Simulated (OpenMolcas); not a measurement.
# C2H6Al (SMILES [CH3][Al][CH3]): a chain of runs, part 2 of 4

OpenMolcas 26.06.

### Step 4. An energy scan at CASPT2(3,3)/ANO-R1 (sfX2C, RICD fitting, ipea shift 0.25 Eh, pt2 variant SS) (run 3)

The input, step3.input:

```
>>> EXPORT MOLCAS_PRINT=2
>>> COPY $CurrDir/step2.RasOrb $Project.RasOrb
>>> ForEach K in (1, 2, 3, 4, 5, 6, 7, 8, 9)
&GATEWAY
COORD = $CurrDir/point$K.xyz
BASIS = ANO-R1
GROUP = NoSym
RICD
&SEWARD
&RASSCF
FILEORB = $Project.RasOrb
SPIN = 2
NACTEL = 3 0 0
INACTIVE = 14
RAS2 = 3
ORBLISTING = Nothing
ORBAPPEAR = Compact
&CASPT2
IMAGINARY = 0.2
FROZEN = 7
>>> EndDo
```

Command:

```bash
$ export MOLCAS_MEM=1860
$ pymolcas step3.input > step3.log
```

Log:

```text
--- Start Module: gateway ---

                                              &GATEWAY

                       available to each process: 1.9 GB of memory, 1 thread

++    Symmetry information:
      ---------------------

                    Character Table for C1

                             E
                    a        1  x, y, xy, Rz, z, xz, Ry, yz, Rx, I
--

++    Basis set information:
      ----------------------

      Basis set label: C.ANO-R...3S2P1D.

      Electronic valence basis set:
      ------------------
      Associated Effective Charge   6.000000 au
      Associated Actual Charge      6.000000 au
      Nuclear Model: Finite nucleus - Gaussian distribution
        Gaussian exponent, Xi/bohr**(-2):  6.80775E+08

      Shell  nPrim  nBasis  Cartesian Spherical Contaminant
         s      12       3        X
         p       7       2        X
         d       3       1                 X

      Basis set label: AL.ANO-R...4S3P1D.

      Electronic valence basis set:
      ------------------
      Associated Effective Charge  13.000000 au
      Associated Actual Charge     13.000000 au
      Nuclear Model: Finite nucleus - Gaussian distribution
        Gaussian exponent, Xi/bohr**(-2):  4.43360E+08

      Shell  nPrim  nBasis  Cartesian Spherical Contaminant
         s      16       4        X
         p      11       3        X
         d       7       1                 X

      Basis set label: C.ANO-R...3S2P1D.

      Electronic valence basis set:
      ------------------
      Associated Effective Charge   6.000000 au
      Associated Actual Charge      6.000000 au
      Nuclear Model: Finite nucleus - Gaussian distribution
        Gaussian exponent, Xi/bohr**(-2):  6.80775E+08

      Shell  nPrim  nBasis  Cartesian Spherical Contaminant
         s      12       3        X
         p       7       2        X
         d       3       1                 X

      Basis set label: H.ANO-R...2S1P.

      Electronic valence basis set:
      ------------------
      Associated Effective Charge   1.000000 au
      Associated Actual Charge      1.000000 au
      Nuclear Model: Finite nucleus - Gaussian distribution
        Gaussian exponent, Xi/bohr**(-2):  2.12482E+09

      Shell  nPrim  nBasis  Cartesian Spherical Contaminant
         s       7       2        X
         p       4       1        X
--

++    Molecular structure info:
      -------------------------

                    ************************************************
                    **** Cartesian Coordinates / bohr, angstrom ****
                    ************************************************

     Center  Label                x              y              z                     x              y              z
        1      C1              -1.241263       2.056358      -1.561666             -0.656848       1.088178      -0.826398
        2      AL2              1.381390       1.333202       0.400433              0.731000       0.705500       0.211900
        3      C3               1.657857      -2.100242       1.809980              0.877300      -1.111400       0.957800
[... 5 lines of this table left out ...]
        9      H9               3.304564      -2.400519       3.012979              1.748700      -1.270300       1.594400

                    ***************************************
                    *    InterNuclear Distances / bohr    *
                    ***************************************

               1 C1            2 AL2           3 C3            4 H4            5 H5            6 H6
    1 C1       0.000000
    2 AL2      3.354265        0.000000
    3 C3       6.086889        3.721799        0.000000
    4 H4       2.068509        4.541085        6.045446        0.000000
[... 4 lines of this table left out ...]
    9 H9       7.839367        4.946177        2.061315        8.039853        9.097943        9.077180

               7 H7            8 H8            9 H9
    7 H7       0.000000
    8 H8       3.330196        0.000000
    9 H9       3.348558        3.349579        0.000000

                    *******************************************
                    *    InterNuclear Distances / angstrom    *
                    *******************************************

               1 C1            2 AL2           3 C3            4 H4            5 H5            6 H6
    1 C1       0.000000
    2 AL2      1.775001        0.000000
    3 C3       3.221043        1.969491        0.000000
    4 H4       1.094608        2.403039        3.199112        0.000000
[... 4 lines of this table left out ...]
    9 H9       4.148414        2.617404        1.090801        4.254507        4.814424        4.803437

               7 H7            8 H8            9 H9
    7 H7       0.000000
    8 H8       1.762264        0.000000
    9 H9       1.771981        1.772521        0.000000

                    **************************************
                    *    Valence Bond Angles / degree    *
                    **************************************
                          Atom centers                 Phi
                      4 H4       1 C1       5 H5       108.28
                      4 H4       1 C1       6 H6       108.25
                      5 H5       1 C1       6 H6       106.55
                      7 H7       3 C3       8 H8       106.92
                      7 H7       3 C3       9 H9       108.20
                      8 H8       3 C3       9 H9       108.25
--

            Nuclear Potential Energy             92.33725466 au

--- Stop Module: gateway /rc=_RC_ALL_IS_WELL_ ---

--- Start Module: seward ---

                                              &SEWARD

[... 127 lines left out ...]
      Convergence after 11 iterations
[... 12 lines left out ...]
      conf/sym  111     Coeff  Weight
[... 14 lines left out ...]
      RASSCF energy for state  1                   -321.59223439
[... 42 lines left out ...]
      Dipole Moment (debye):
[... 120 lines left out ...]
      Imaginary shift                            0.20
[... 50 lines left out ...]
      Total energy:            -321.9280361809
[... 292 lines left out ...]
                                         RASSCF iterations: Energy and convergence statistics
[... 21 lines left out ...]
      energy=    -321.609940
[... 11 lines left out ...]
++    Final optimization conditions:
[... 17 lines left out ...]
      Von Neumann Entropy (Root   1) =  0.57775
[... 109 lines left out ...]
 ###    WARNING: User changed nr of frozen orbitals.                         ###
[... 88 lines left out ...]
      Reference energy:        -321.6099400502
[... 227 lines left out ...]
      Nuclear repulsion energy =   85.90468197
[... 88 lines left out ...]
      printout of CI-coefficients larger than  0.05 for root  1
[... 10 lines left out ...]
      *                                                    Final results                                                     *
[... 19 lines left out ...]
::    RASSCF root number  1 Total energy:   -321.60660950
[... 98 lines left out ...]
      Spin density orbitals for root   1 are written to the SPDORB.1 file
[... 98 lines left out ...]
  FINAL CASPT2 RESULT:
[... 29 lines left out ...]
::    CASPT2 Root  1     Total energy:   -321.93807148
[... 286 lines left out ...]
      Note: transformation to natural orbitals
[... 11 lines left out ...]
      Natural orbitals and occupation numbers for root  1
[... 20 lines left out ...]
      Final state energy(ies):
[... 100 lines left out ...]
      Natural orbitals for root   1 are written to the RASORB.1 file
[... 72 lines left out ...]
 Compute H0 matrices for state    1
[... 34 lines left out ...]
      Reference weight:           0.88985
[... 300 lines left out ...]
      Convergence after 14 iterations
[... 12 lines left out ...]
      conf/sym  111     Coeff  Weight
[... 18 lines left out ...]
      RASSCF energy for state  1                   -321.55897953
[... 42 lines left out ...]
      Dipole Moment (debye):
[... 122 lines left out ...]
      Imaginary shift                            0.20
[... 49 lines left out ...]
      Total energy:            -321.8851563489
[... 292 lines left out ...]
                                         RASSCF iterations: Energy and convergence statistics
[... 21 lines left out ...]
      energy=    -321.542780
[... 13 lines left out ...]
++    Final optimization conditions:
[... 17 lines left out ...]
      Von Neumann Entropy (Root   1) =  0.75410
[... 107 lines left out ...]
 ###    WARNING: User changed nr of frozen orbitals.                         ###
[... 86 lines left out ...]
      Reference energy:        -321.5427799902
[... 229 lines left out ...]
      Nuclear repulsion energy =   71.16874861
[... 88 lines left out ...]
      printout of CI-coefficients larger than  0.05 for root  1
[... 9 lines left out ...]
      *                                                    Final results                                                     *
[... 19 lines left out ...]
::    RASSCF root number  1 Total energy:   -321.54237177
[... 98 lines left out ...]
      Spin density orbitals for root   1 are written to the SPDORB.1 file
[... 97 lines left out ...]
  FINAL CASPT2 RESULT:
[... 30 lines left out ...]
::    CASPT2 Root  1     Total energy:   -321.86027329
[... 286 lines left out ...]
      Note: transformation to natural orbitals
[... 8 lines left out ...]
      Natural orbitals and occupation numbers for root  1
[... 20 lines left out ...]
      Final state energy(ies):
[... 100 lines left out ...]
      Natural orbitals for root   1 are written to the RASORB.1 file
[... 72 lines left out ...]
 Compute H0 matrices for state    1
[... 33 lines left out ...]
      Reference weight:           0.89328
[... 301 lines left out ...]
      Convergence after  9 iterations
[... 12 lines left out ...]
      conf/sym  111     Coeff  Weight
[... 14 lines left out ...]
      RASSCF energy for state  1                   -321.54299905
[... 42 lines left out ...]
      Dipole Moment (debye):
[... 41 lines left out ...]
      Total       -0.7258   0.3907  -1.0436   0.2414   0.2424   0.2423   0.2155   0.2156   0.2215
--

      Natural Bond Order analysis for root number:  1

++    Natural Bond Order analysis
      ---------------------------
      Based on LoProp computed density
      -------------------------------------------------------------------------------------
      Atom A       Atom B       Bond Order
        AL2          C3             0.778
      -------------------------------------------------------------------------------------
      NBO located      1.556 electrons involved in    1 bonds.
      NBO located      0.997 non-bonded electrons on atom C1
      NBO located      0.996 non-bonded electrons on atom AL2
      NBO located      1.003 non-bonded electrons on atom AL2
      NBO located      0.999 non-bonded electrons on atom AL2
      NBO located      1.000 non-bonded electrons on atom AL2
      NBO located      1.000 non-bonded electrons on atom AL2
      NBO located      0.995 non-bonded electrons on atom C3
      The remaining    9.360 electrons are to be considered as diffuse
--

--

      Average orbitals are written to the RASORB file
      Natural orbitals for root   1 are written to the RASORB.1 file
      Spin density orbitals for root   1 are written to the SPDORB.1 file

--- Stop Module: rasscf /rc=_RC_ALL_IS_WELL_ ---
--- Module rasscf spent 1 second ---

--- Start Module: caspt2 ---

                                              &CASPT2

                       available to each process: 1.9 GB of memory, 1 thread

 ###############################################################################
 ###    WARNING: User changed nr of frozen orbitals.                         ###
 ###############################################################################

++    Wave function specifications:
      -----------------------------

      Number of closed shell electrons          14
      Number of electrons in active shells       3
      Max number of holes in RAS1 space          0
      Max number of electrons in RAS3 space      0
      Number of inactive orbitals                7
      Number of active orbitals                  3
      Number of secondary orbitals              59
      Spin quantum number                      0.5
      State symmetry                             1
      Number of CSFs                             8
      Number of CASSCF root(s) available         1
      CASPT2 state passed to geometry opt.       1
      A file JOBMIX will be created
      This is a CASSCF or RASSCF reference function
--

++    Orbital specifications:
      -----------------------

      Symmetry species                           1
                                                 a
      Frozen orbitals                            7
      Inactive orbitals                          7
      Active orbitals                            3
      Secondary orbitals                        59
      Deleted orbitals                           0
      Number of basis functions                 76
--

++    CASPT2 specifications:
      ----------------------

      Type of calculation                        SS-CASPT2
      Fock operator                              state-specific
      IPEA shift                                 0.25
      Real shift                                 0.00
      Imaginary shift                            0.20
      The input orbitals will be transformed to quasi-canonical
--

--------------------------------------------------------------------------------
 Estimated memory requirements:
  POLY3 :                   250248
  RHS:                      368164
  SIGMA :                   398680
  PRPCTL:                        0
 Available workspace:    232486298

++ CASPT2 computation for group   1

********************************************************************************
 Multi-State initialization phase begins for group   1
--------------------------------------------------------------------------------
********************************************************************************
 Compute H0 matrices for state    1
--------------------------------------------------------------------------------
--------------------------------------------------------------------------------
 H0 matrices have been computed.

********************************************************************************
  CASPT2 EQUATION SOLUTION
--------------------------------------------------------------------------------

  Total nr of CASPT2 parameters:
   Before reduction:      192465
   After  reduction:      185057

 Variance of |WF0>:       0.9577475122

 The contributions to the second order correlation energy in atomic units.
-----------------------------------------------------------------------------------------------------------------------------
  IT.      VJTU        VJTI        ATVX        AIVX        VJAI        BVAT        BJAT        BJAI        TOTAL       RNORM
-----------------------------------------------------------------------------------------------------------------------------
   1    -0.000003   -0.000064   -0.000009   -0.005307   -0.007430   -0.006395   -0.035506   -0.259015   -0.313731    0.002773
   2    -0.000003   -0.000068   -0.000009   -0.005330   -0.007456   -0.006490   -0.035568   -0.259181   -0.314105    0.000357
   3    -0.000003   -0.000068   -0.000009   -0.005330   -0.007456   -0.006491   -0.035562   -0.259181   -0.314101    0.000059
   4    -0.000003   -0.000068   -0.000009   -0.005330   -0.007456   -0.006491   -0.035561   -0.259178   -0.314096    0.000010
   5    -0.000003   -0.000068   -0.000009   -0.005330   -0.007456   -0.006491   -0.035561   -0.259178   -0.314096    0.000002
-----------------------------------------------------------------------------------------------------------------------------

  FINAL CASPT2 RESULT:

      Reference energy:        -321.5429990508
      E2 (Non-variational):      -0.3140962812
      Shift correction:          -0.0021185154
      E2 (Variational):          -0.3162147966
      Total energy:            -321.8592138473
      Residual norm:              0.0000001934
      Reference weight:           0.89347

      Contributions to the CASPT2 correlation energy
      Active & Virtual Only:         -0.0064999522
      One Inactive Excited:          -0.0408939852
      Two Inactive Excited:          -0.2667023438

++ Denominators, etc.
--------------------------------------------------------------------------------------------------------------
 Report on small energy denominators, large coefficients, and large energy contributions.
CASE  SYMM ACTIVE-MIX  NON-ACTIVE INDICES          DENOMINATOR     RHS VALUE       COEFFICIENT     CONTRIBUTION
ATVX     1  Mu1.0001  Se1.018                       0.26867369      0.00000001      0.00000040      0.00000000
ATVX     1  Mu1.0001  Se1.019                       0.27784925     -0.00000544     -0.00018890      0.00000000
AIVX     1  Mu1.0004  In1.009 Se1.033               1.96388276      0.05414945     -0.02719104     -0.00147238
[... 14 lines of this table left out ...]
BJAIM    1  Se1.032 In1.013 Se1.041 In1.014         2.52471611     -0.06708169      0.02657248     -0.00178253
--

   (Skipping property calculation,
    use PROP keyword to activate)
--

  Total CASPT2 energies:
::    CASPT2 Root  1     Total energy:   -321.85921385

  A NEW JOBIPH FILE NAMED 'JOBMIX' IS PREPARED.
********************************************************************************
--- Stop Module: caspt2 /rc=_RC_ALL_IS_WELL_ ---

>>> END FOREACH

.##################.
.# Happy landing! #.
.##################.

    Timing: Wall=51.34 User=44.47 System=6.73
```

Run time: 52 s. Hardware: 1 thread of Arm Neoverse V1, shared host; peak memory 0.084 GiB.

The scan, from its lowest point:

```
Al2–C1 (Å)  energy (kJ/mol)
     1.775             40.3
     1.972              0.0
     2.169             13.9
     2.465             71.9
     2.859            152.9
     3.352            207.1
     3.944            218.2
     4.732            220.0
     5.915            221.0
```

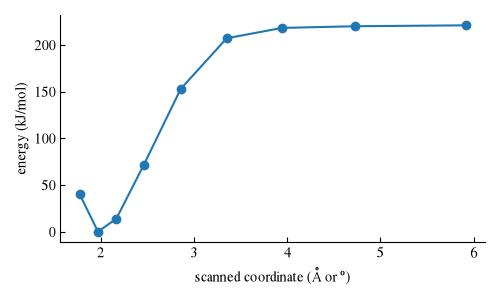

Energy along the scan.

(Part 2 of 4 ends here.)
